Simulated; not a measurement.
# AlIn (built on the sites of a database entry of ScBi): a soft mode frozen in, part 2 of 3

Aim: this structure of AlIn (built on the sites of a database entry of ScBi) is to be tested for unstable modes, and one is followed downhill.

DFT PBEsol, scalar-relativistic, plane waves, PAW.

So far, highest frequency on the path or at a solved wavevector (cm⁻¹): step 2 (the dispersion) 236. Also lowest frequency on the path (cm⁻¹): step 2 -58.5.

The structure was built from a prototype and need not be the compound's stable phase.

**6. Relaxing from the distorted cell**

Starting from the lowest point found, all atoms and the cell are let go, so that strain and other modes of the same symmetry can join in.

input.yaml reads:

```yaml
crystal:
  lattice:
    - [0.0, 0.0, -5.7036097157]
    - [5.7036097157, 0.0, 0.0]
    - [2.8518048579, -5.7036097157, -2.8518048579]
  atoms:
    - { symbol: Al, position: [0.4256148142, -0.0743851858, 0.0] }
    - { symbol: Al, position: [0.0743851858, 0.5743851858, 0.0] }
    - { symbol: Al, position: [0.1756148142, 0.3243851858, 0.5] }
    - { symbol: Al, position: [0.8243851858, 0.6756148142, 0.5] }
    - { symbol: In, position: [0.5638781247, 0.4361218753, 0.0] }
    - { symbol: In, position: [-0.0638781247, 0.0638781247, 0.0] }
    - { symbol: In, position: [0.3138781247, 0.8138781247, 0.5] }
    - { symbol: In, position: [0.6861218753, 0.1861218753, 0.5] }
kpoints:
  mp_grid: { grid: [8, 8, 8] }
hamiltonian:
  xc: pbesol
scf:
  occupations: { method: methfessel_paxton, width: 0.2 }
output:
  forces: true
  stress: true
  eigenvalues: true
relax:
  adjacent_minimum: "off"
  f_tol: 0.002
  max_steps: 120
  cell: { stress_tol: 0.03 }
```

Run with:

```bash
$ dft run input.yaml --threads 4 --pin off --max-ram 7168MiB --backend cpu --events-out ev --progress --plain --runs-dir out
```

Numbers of over 12 decimals in the logs are rounded to 6 here.

Output:

```text
[...]
Crystal: 8 atoms, lattice volume = 185.545 Å³
Basis set: ecut = 420 eV, 3611 PW (Γ), exchange–correlation on 80×80×96 points (8 copies of the dense FFT grid, shifted against one another)
Bands: 40, of which v1, the nominal top of the filled ones, is band 32 counted from 1 (31 counted from 0)
Symmetry: 8 space group operations
[...]
k-points: 59 of 512 (time reversal used)
[...]
SCF iter   1: F=—  HF=-24197.862562 eV  |F-HF|=—  |Δ(HF+E_count)|=         —  Δρ=3.27e-3  dr2=2.52e-2  ethr=1.77e-3  ⟨swp⟩=8.4  Hψ=10704  notcnv=0
[...]
SCF iter   7: F=-24197.852357 eV  HF=-24197.852357 eV  |F-HF|=7.47e-9  |Δ(HF+E_count)|=   6.92e-8  S|Δr|=    0.00e0  Δρ=1.97e-6  dr2=1.42e-8  ethr=1.56e-10  ⟨swp⟩=9.2  Hψ=10218  notcnv=0
SCF 1 converged in 7 iterations: F = -24197.852357 eV  dr2 = 1.42e-8
[...]
relax step   1: F+E_penalty+E_count = -24197.85235705 eV  Δ(F+E_penalty+E_count) = +0.000e0 eV  max|allowed force component| = 3.335e-1 eV/Å  Δτ_max = 0.0000 Å  P = -1.318 GPa  Ω = 185.545 Å³  (7 SCF iters, dr2 threshold 1.00e-7 eV, accepted)
Crystal: 8 atoms, lattice volume = 176.479 Å³
Basis set: ecut = 420 eV, 3467 PW (Γ), exchange–correlation on 80×80×96 points (8 copies of the dense FFT grid, shifted against one another)
[...]
SCF iter   6: F=-24198.006508 eV  HF=-24198.006508 eV  |F-HF|=4.56e-7  |Δ(HF+E_count)|=   1.21e-6  S|Δr|=    0.00e0  Δρ=1.48e-5  dr2=7.28e-7  ethr=1.25e-9  ⟨swp⟩=8.0  Hψ=10231  notcnv=0
SCF 2 converged in 6 iterations: F = -24198.006508 eV  dr2 = 7.28e-7
relax step   2: F+E_penalty+E_count = -24198.00650785 eV  Δ(F+E_penalty+E_count) = -1.542e-1 eV  max|allowed force component| = 3.498e-1 eV/Å  Δτ_max = 0.1391 Å  P = +0.913 GPa  Ω = 176.479 Å³  energy of the carried Pulay correction = +2.198e-3 eV  (6 SCF iters, dr2 threshold 8.00e-7 eV, accepted)
Crystal: 8 atoms, lattice volume = 176.897 Å³
Basis set: ecut = 420 eV, 3475 PW (Γ), exchange–correlation on 80×80×96 points (8 copies of the dense FFT grid, shifted against one another)
[...]
SCF iter   6: F=-24198.155075 eV  HF=-24198.155075 eV  |F-HF|=1.83e-7  |Δ(HF+E_count)|=   1.58e-7  S|Δr|=    0.00e0  Δρ=8.83e-6  dr2=3.13e-7  ethr=1.25e-9  ⟨swp⟩=7.2  Hψ=9673  notcnv=0
SCF 3 converged in 6 iterations: F = -24198.155075 eV  dr2 = 3.13e-7
[...]
relax step   3: F+E_penalty+E_count = -24198.15507518 eV  Δ(F+E_penalty+E_count) = -1.486e-1 eV  max|allowed force component| = 9.027e-2 eV/Å  Δτ_max = 0.1942 Å  P = +0.557 GPa  Ω = 176.897 Å³  energy of the carried Pulay correction = +2.094e-3 eV  (6 SCF iters, dr2 threshold 8.00e-7 eV, accepted)
[... from here on, the SCF cycles and remarks between the steps are left out ...]
relax step   4: F+E_penalty+E_count = -24198.17892025 eV  Δ(F+E_penalty+E_count) = -2.385e-2 eV  max|allowed force component| = 1.561e-1 eV/Å  Δτ_max = 0.1949 Å  P = +0.451 GPa  Ω = 177.388 Å³  energy of the carried Pulay correction = +1.973e-3 eV  (6 SCF iters, dr2 threshold 8.00e-7 eV, accepted)
relax step   5: F+E_penalty+E_count = -24198.20382510 eV  Δ(F+E_penalty+E_count) = -2.490e-2 eV  max|allowed force component| = 1.718e-1 eV/Å  Δτ_max = 0.0941 Å  P = -0.893 GPa  Ω = 180.437 Å³  energy of the carried Pulay correction = +1.225e-3 eV  (6 SCF iters, dr2 threshold 8.00e-7 eV, accepted)
relax step   6: F+E_penalty+E_count = -24198.24217620 eV  Δ(F+E_penalty+E_count) = -3.835e-2 eV  max|allowed force component| = 5.688e-2 eV/Å  Δτ_max = 0.1176 Å  P = +0.568 GPa  Ω = 174.267 Å³  energy of the carried Pulay correction = +2.751e-3 eV  (6 SCF iters, dr2 threshold 8.00e-7 eV, accepted)
relax step   7: F+E_penalty+E_count = -24198.24637237 eV  Δ(F+E_penalty+E_count) = -4.196e-3 eV  max|allowed force component| = 1.736e-2 eV/Å  Δτ_max = 0.0355 Å  P = -0.367 GPa  Ω = 176.992 Å³  energy of the carried Pulay correction = +2.071e-3 eV  (5 SCF iters, dr2 threshold 8.00e-7 eV, accepted)
relax step   8: F+E_penalty+E_count = -24198.25345265 eV  Δ(F+E_penalty+E_count) = -7.080e-3 eV  max|allowed force component| = 1.996e-2 eV/Å  Δτ_max = 0.0416 Å  P = -0.154 GPa  Ω = 175.786 Å³  energy of the carried Pulay correction = +2.371e-3 eV  (5 SCF iters, dr2 threshold 5.56e-7 eV, accepted)
relax step   9: F+E_penalty+E_count = -24198.29063190 eV  Δ(F+E_penalty+E_count) = -3.718e-2 eV  max|allowed force component| = 7.516e-2 eV/Å  Δτ_max = 0.0887 Å  P = -0.281 GPa  Ω = 175.088 Å³  energy of the carried Pulay correction = +2.545e-3 eV  (6 SCF iters, dr2 threshold 3.74e-7 eV, accepted)
relax step  10: F+E_penalty+E_count = -24198.36977519 eV  Δ(F+E_penalty+E_count) = -7.914e-2 eV  max|allowed force component| = 3.906e-1 eV/Å  Δτ_max = 0.1962 Å  P = -0.186 GPa  Ω = 173.118 Å³  energy of the carried Pulay correction = +3.041e-3 eV  (6 SCF iters, dr2 threshold 8.00e-7 eV, accepted)
relax step  11: F+E_penalty+E_count = -24198.49274436 eV  Δ(F+E_penalty+E_count) = -1.230e-1 eV  max|allowed force component| = 2.011e-1 eV/Å  Δτ_max = 0.1592 Å  P = +0.853 GPa  Ω = 169.192 Å³  energy of the carried Pulay correction = +4.046e-3 eV  (6 SCF iters, dr2 threshold 8.00e-7 eV, accepted)
relax step  12: F+E_penalty+E_count = -24198.53716619 eV  Δ(F+E_penalty+E_count) = -4.442e-2 eV  max|allowed force component| = 3.236e-2 eV/Å  Δτ_max = 0.1144 Å  P = -0.167 GPa  Ω = 171.945 Å³  energy of the carried Pulay correction = +3.339e-3 eV  (5 SCF iters, dr2 threshold 8.00e-7 eV, accepted)
relax step  13: F+E_penalty+E_count = -24198.53825722 eV  Δ(F+E_penalty+E_count) = -1.091e-3 eV  max|allowed force component| = 2.187e-2 eV/Å  Δτ_max = 0.0160 Å  P = +0.167 GPa  Ω = 171.088 Å³  energy of the carried Pulay correction = +3.558e-3 eV  (6 SCF iters, dr2 threshold 8.52e-8 eV, accepted)
relax step  14: F+E_penalty+E_count = -24198.53857700 eV  Δ(F+E_penalty+E_count) = -3.198e-4 eV  max|allowed force component| = 3.852e-3 eV/Å  Δτ_max = 0.0044 Å  P = -0.067 GPa  Ω = 171.764 Å³  energy of the carried Pulay correction = +3.385e-3 eV  (4 SCF iters, dr2 threshold 1.64e-7 eV, accepted)
relax step  15: F+E_penalty+E_count = -24198.53866642 eV  Δ(F+E_penalty+E_count) = -8.942e-5 eV  max|allowed force component| = 6.622e-3 eV/Å  Δτ_max = 0.0045 Å  P = +0.092 GPa  Ω = 171.233 Å³  energy of the carried Pulay correction = +3.521e-3 eV  (5 SCF iters, dr2 threshold 1.15e-8 eV, rejected (line search))
[...]
relax step  31: F+E_penalty+E_count = -24198.75784016 eV  Δ(F+E_penalty+E_count) = -1.060e-1 eV  max|allowed force component| = 1.071e-1 eV/Å  Δτ_max = 0.0123 Å  P = -0.057 GPa  Ω = 171.899 Å³  energy of the carried Pulay correction = +1.997e-4 eV  (5 SCF iters, dr2 threshold 8.00e-7 eV, accepted)
relax step  32: F+E_penalty+E_count = -24198.90480313 eV  Δ(F+E_penalty+E_count) = -1.470e-1 eV  max|allowed force component| = 1.224e-1 eV/Å  Δτ_max = 0.0205 Å  P = -0.059 GPa  Ω = 170.138 Å³  energy of the carried Pulay correction = +7.480e-4 eV  (5 SCF iters, dr2 threshold 8.00e-7 eV, accepted)
relax step  33: F+E_penalty+E_count = -24198.91080808 eV  Δ(F+E_penalty+E_count) = -6.005e-3 eV  max|allowed force component| = 2.566e-1 eV/Å  Δτ_max = 0.0590 Å  P = +1.399 GPa  Ω = 164.045 Å³  energy of the carried Pulay correction = +2.505e-3 eV  (6 SCF iters, dr2 threshold 8.00e-7 eV, accepted)
relax step  34: F+E_penalty+E_count = -24198.89769189 eV  Δ(F+E_penalty+E_count) = +1.312e-2 eV  max|allowed force component| = 2.597e-1 eV/Å  Δτ_max = 0.0783 Å  P = -0.124 GPa  Ω = 168.620 Å³  energy of the carried Pulay correction = +1.311e-3 eV  (6 SCF iters, dr2 threshold 8.00e-7 eV, rejected (line search))
relax step  35: F+E_penalty+E_count = -24198.95811192 eV  Δ(F+E_penalty+E_count) = -4.730e-2 eV  max|allowed force component| = 5.830e-2 eV/Å  Δτ_max = 0.0452 Å  P = -0.027 GPa  Ω = 168.018 Å³  energy of the carried Pulay correction = +1.426e-3 eV  (9 SCF iters, accepted)
relax step  36: F+E_penalty+E_count = -24198.96010577 eV  Δ(F+E_penalty+E_count) = -1.994e-3 eV  max|allowed force component| = 1.219e-2 eV/Å  Δτ_max = 0.0124 Å  P = -0.019 GPa  Ω = 167.771 Å³  energy of the carried Pulay correction = +1.487e-3 eV  (5 SCF iters, dr2 threshold 2.12e-7 eV, accepted)
relax step  37: F+E_penalty+E_count = -24198.96042606 eV  Δ(F+E_penalty+E_count) = -3.203e-4 eV  max|allowed force component| = 5.931e-3 eV/Å  Δτ_max = 0.0032 Å  P = +0.065 GPa  Ω = 167.704 Å³  energy of the carried Pulay correction = +1.497e-3 eV  (5 SCF iters, dr2 threshold 1.77e-8 eV, accepted)
relax step  38: F+E_penalty+E_count = -24198.96051986 eV  Δ(F+E_penalty+E_count) = -9.380e-5 eV  max|allowed force component| = 2.404e-3 eV/Å  Δτ_max = 0.0002 Å  P = +0.026 GPa  Ω = 167.891 Å³  energy of the carried Pulay correction = +1.442e-3 eV  (4 SCF iters, dr2 threshold 1.63e-8 eV, accepted)
relax step  39: F+E_penalty+E_count = -24198.96050955 eV  Δ(F+E_penalty+E_count) = +1.031e-5 eV  max|allowed force component| = 2.124e-3 eV/Å  Δτ_max = 0.0002 Å  P = +0.004 GPa  Ω = 168.080 Å³  energy of the carried Pulay correction = +1.383e-3 eV  (5 SCF iters, dr2 threshold 3.32e-9 eV, accepted)
relax step  40: F+E_penalty+E_count = -24198.96052230 eV  Δ(F+E_penalty+E_count) = -1.275e-5 eV  max|allowed force component| = 3.527e-4 eV/Å  Δτ_max = 0.0002 Å  P = +0.000 GPa  Ω = 168.071 Å³  energy of the carried Pulay correction = +1.387e-3 eV  (5 SCF iters, dr2 threshold 2.82e-10 eV, accepted)
relax step  41: F+E_penalty+E_count = -24198.97210465 eV  Δ(F+E_penalty+E_count) = -1.158e-2 eV  max|allowed force component| = 8.671e-4 eV/Å  Δτ_max = 0.0000 Å  P = +0.101 GPa  Ω = 168.071 Å³  stress off target by 3.36e-1 GPa  SCF on the basis re-selected at this cell (its energy is not comparable with the rows above)  (6 SCF iters)
relax step  42: F+E_penalty+E_count = -24198.97726668 eV  Δ(F+E_penalty+E_count) = -5.162e-3 eV  max|allowed force component| = 1.244e-2 eV/Å  Δτ_max = 0.0015 Å  P = +0.108 GPa  Ω = 167.782 Å³  energy of the carried Pulay correction = +5.776e-5 eV  (4 SCF iters, dr2 threshold 2.83e-7 eV, accepted)
relax step  43: F+E_penalty+E_count = -24198.97468207 eV  Δ(F+E_penalty+E_count) = +2.585e-3 eV  max|allowed force component| = 2.133e-2 eV/Å  Δτ_max = 0.0093 Å  P = -0.412 GPa  Ω = 169.654 Å³  energy of the carried Pulay correction = -4.870e-4 eV  (5 SCF iters, dr2 threshold 1.50e-7 eV, rejected (line search))
relax step  44: F+E_penalty+E_count = -24198.97785446 eV  Δ(F+E_penalty+E_count) = -5.878e-4 eV  max|allowed force component| = 1.149e-2 eV/Å  Δτ_max = 0.0024 Å  P = +0.094 GPa  Ω = 167.871 Å³  energy of the carried Pulay correction = +2.376e-5 eV  (8 SCF iters, accepted)
relax step  45: F+E_penalty+E_count = -24198.97679678 eV  Δ(F+E_penalty+E_count) = +1.058e-3 eV  max|allowed force component| = 3.001e-2 eV/Å  Δτ_max = 0.0081 Å  P = -0.146 GPa  Ω = 168.795 Å³  energy of the carried Pulay correction = -2.377e-4 eV  (5 SCF iters, dr2 threshold 3.91e-8 eV, rejected (line search))
relax step  46: F+E_penalty+E_count = -24198.97796504 eV  Δ(F+E_penalty+E_count) = -1.106e-4 eV  max|allowed force component| = 1.150e-3 eV/Å  Δτ_max = 0.0021 Å  P = -0.002 GPa  Ω = 168.203 Å³  energy of the carried Pulay correction = -6.905e-5 eV  (7 SCF iters, accepted)
[...]
SCF iter   5: F=-24198.978117 eV  HF=-24198.978117 eV  |F-HF|=3.64e-12  |Δ(HF+E_count)|=  3.64e-11  S|Δr|=    0.00e0  Δρ=6.49e-8  dr2=5.24e-12  ethr=1.00e-12  ⟨swp⟩=7.4  Hψ=11479  notcnv=0
SCF 47 converged in 5 iterations: F = -24198.978117 eV  dr2 = 5.24e-12
relax step  47: F+E_penalty+E_count = -24198.97811674 eV  Δ(F+E_penalty+E_count) = -1.517e-4 eV  max|allowed force component| = 1.150e-3 eV/Å  Δτ_max = 0.0000 Å  P = -0.003 GPa  Ω = 168.203 Å³  stress off target by 1.90e-2 GPa  SCF on the basis re-selected at this cell (its energy is not comparable with the rows above)  (5 SCF iters)
[...]
SCF converged after 5 iterations
[...]
Free energy (F): -24198.978117 eV
[...]
Internal energy: -24198.979641 eV  (E = F + TS)
E sigma→0 (E₀):  -24198.978498 eV
Entropy (-TS):   0.001524 eV (0.191 meV/atom)
Fermi energy:    9.446287 eV
[...]
--- Forces (eV/Å), atoms counted from 1 ---
  atom   1  Al    -0.00114975     0.00028508     0.00114975
  atom   2  Al     0.00114975     0.00028508    -0.00114975
  atom   3  Al     0.00114975    -0.00028508     0.00114975
  atom   4  Al    -0.00114975    -0.00028508    -0.00114975
  atom   5  In     0.00009620     0.00091669     0.00009620
  atom   6  In    -0.00009620     0.00091669    -0.00009620
  atom   7  In    -0.00009620    -0.00091669     0.00009620
  atom   8  In     0.00009620    -0.00091669    -0.00009620
  max |Σ_I F_I| component: 1.73e-18 eV/Å
--- Stress (GPa, compression-positive) ---
       -0.013647      -0.000000       0.000000
       -0.000000       0.019050       0.000000
        0.000000       0.000000      -0.013647
  P = ⅓ Tr σ = -0.0027 GPa (-0.027 kbar)
--- Band table (eV; the first three rows and the last of 59) ---
  k-point 0: bands = [... 28 lower, 7.5035, 7.8776, 8.2500, 8.2500, 9.0164, 11.1098, 11.1098, 11.4396, ... 4 higher]
  k-point 1: bands = [... 28 lower, 7.6453, 7.6453, 8.3094, 8.3094, 9.7304, 10.7891, 10.7891, 11.1940, ... 4 higher]
  k-point 2: bands = [... 28 lower, 7.9858, 7.9858, 8.4644, 8.4644, 10.1867, 10.1867, 10.7490, 10.7490, ... 4 higher]
  k-point 58: bands = [... 28 lower, 6.6796, 6.6796, 6.6796, 6.6796, 10.1454, 10.1455, 10.1455, 10.1456, ... 4 higher]
--- Relaxed structure (43 steps of the walk, 39 accepted, 4 SCFs on fresh bases) ---
  F+E_penalty+E_count = -24198.97811674 eV   max|allowed force component| = 1.150e-3 eV/Å   (the final SCF, on the basis selected at the relaxed cell)
  cell:  # Å, volume = 168.2026 Å³
    - [-1.689287835683592e-17, 1.982191463474039e-11, -4.522267]
    - [4.522267, 1.982192770509456e-11, 1.6892878356893214e-17]
    - [2.261134, -8.224703, -2.261134]
  atoms:
    - { symbol: Al, position: [0.424598, -0.075402, 0.150890] }
    - { symbol: Al, position: [-0.075488, 0.424512, 0.150890] }
    - { symbol: Al, position: [0.325488, 0.325402, 0.349110] }
    - { symbol: Al, position: [0.825402, 0.825488, 0.349110] }
    - { symbol: In, position: [0.550311, 0.550343, -0.100654] }
    - { symbol: In, position: [0.050343, 0.050311, -0.100654] }
    - { symbol: In, position: [0.199657, 0.699657, 0.600654] }
    - { symbol: In, position: [0.699689, 0.199689, 0.600654] }
```

Elapsed: 4 min, on 4 threads of Intel Xeon 6975P-C (Granite Rapids), shared host; peak memory 0.92 GiB; 15 min of CPU time.

Relaxation path (22 of 47):

```tsv
step	energy less that of the first step (eV)	largest force component (eV/Å)	pressure (GPa)	volume (Å³)
1	0.0000	0.3335	-1.32	185.55
3	-0.3027	0.0903	0.56	176.90
5	-0.3515	0.1718	-0.89	180.44
8	-0.4011	0.0200	-0.15	175.79
10	-0.5174	0.3906	-0.19	173.12
12	-0.6848	0.0324	-0.17	171.94
14	-0.6862	0.0039	-0.07	171.76
16	-0.6863	0.0003	0.00	171.55
19	-0.6899	0.0055	-0.03	171.73
21	-0.6968	0.0137	0.02	171.75
23	-0.7635	0.0334	0.56	170.57
25	-0.7664	0.0009	0.00	172.16
27	-0.7702	0.0007	0.00	172.24
29	-0.7743	0.0068	0.03	172.14
32	-1.0524	0.1224	-0.06	170.14
34	-1.0453	0.2597	-0.12	168.62
36	-1.1077	0.0122	-0.02	167.77
38	-1.1082	0.0024	0.03	167.89
40	-1.1082	0.0004	0.00	168.07
43	-1.1223	0.0213	-0.41	169.65
45	-1.1244	0.0300	-0.15	168.80
47*	-1.1258	0.0011	0.00	168.20
```

Relaxation steps marked * repeat the geometry before them on a plane-wave basis chosen anew for their cell, so energy and pressure can jump there. Other such steps can lie between the rows shown. Relaxation steps 15, 34, 43, 45 were tried and not accepted.

The run keeps the 8 symmetry operations that it works with, so distortions that break them were not tested.

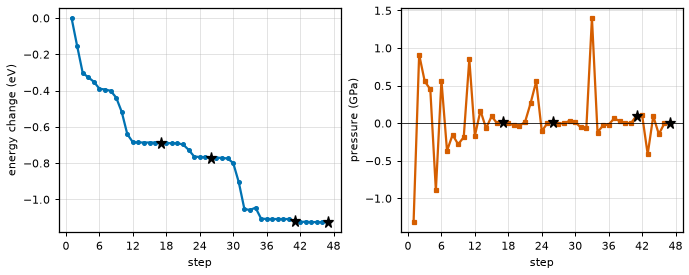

Energy and pressure along the relaxation. Stars mark steps on a basis chosen anew.

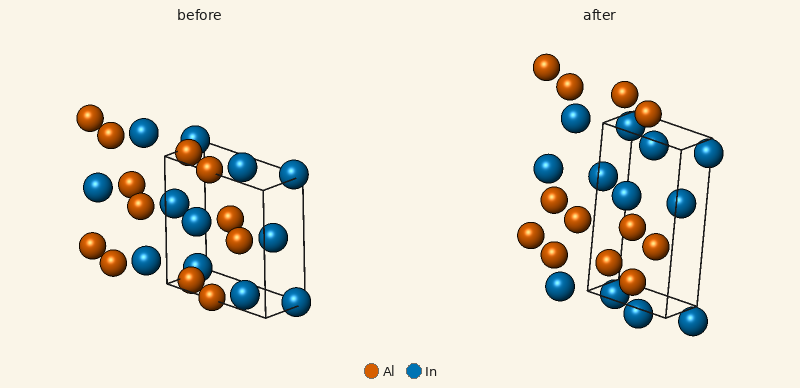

The structure before and after the relaxation, drawn at the same scale.

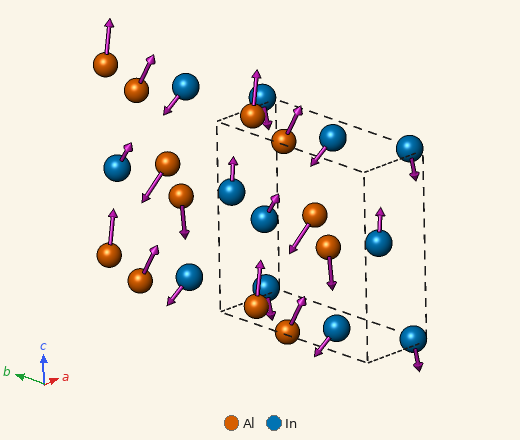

Displacements in the relaxation, scaled, measured against the changing cell; the longest in the cell stands for 1.33 Å. 1×2×1 cells are drawn. Some periodic images of atoms are drawn too.

```tsv
cell as run	before	after	change
a (Å)	5.704	4.522	-20.7 %
b (Å)	5.704	4.522	-20.7 %
c (Å)	6.985	8.824	+26.3 %
α (°)	65.91	75.15	+14.0 %
β (°)	65.91	75.15	+14.0 %
volume (Å³/atom)	23.19	21.03	-9.3 %
```

The atoms that moved most (Å, as changes of fractional coordinates times the final cell):

```tsv
atom	dx	dy	dz	length
Al2	-0.337	-1.241	0.337	1.329
Al3	-0.337	1.241	-0.337	1.329
Al1	0.337	-1.241	-0.337	1.329
Al4	0.337	1.241	0.337	1.329
In7	-0.289	-0.828	0.289	0.923
In6	-0.289	0.828	-0.289	0.923
In5	0.289	0.828	0.289	0.923
In8	0.289	-0.828	-0.289	0.923
```

Final coordinates:

```xyz
8
Lattice="0.0000 0.0000 -4.5223 4.5223 0.0000 0.0000 2.2611 -8.2247 -2.2611" Properties=species:S:1:pos:R:3 pbc="T T T"
Al    0.0002   -1.2410   -2.2613
Al    2.2609   -1.2410    0.0002
Al    2.2609   -2.8713   -2.2613
Al    4.5225   -2.8713   -4.5221
In    2.2612    0.8278   -2.2611
In   -0.0001    0.8278   -0.0001
In    4.5222   -4.9402   -2.2611
In    2.2612   -4.9402   -4.5223
```

Numbers from this step:

```yaml
pressure: -0.002748 GPa
volume_per_atom: 21.03 Å³
```

The distorted start has space group I-42m; the relaxation ends in P4/nmm.

(Continued in part 3 of 3.)

[Logs are printed without paths, hosts, clocks, repeated set-up lines and the standing remarks that a program may print on its own settings, such as how far it seeks lower states.]

[Hosts, paths, dates, database ids (printed as entryN), source tags and the programs' standing remarks are cut or masked in the printed files.]
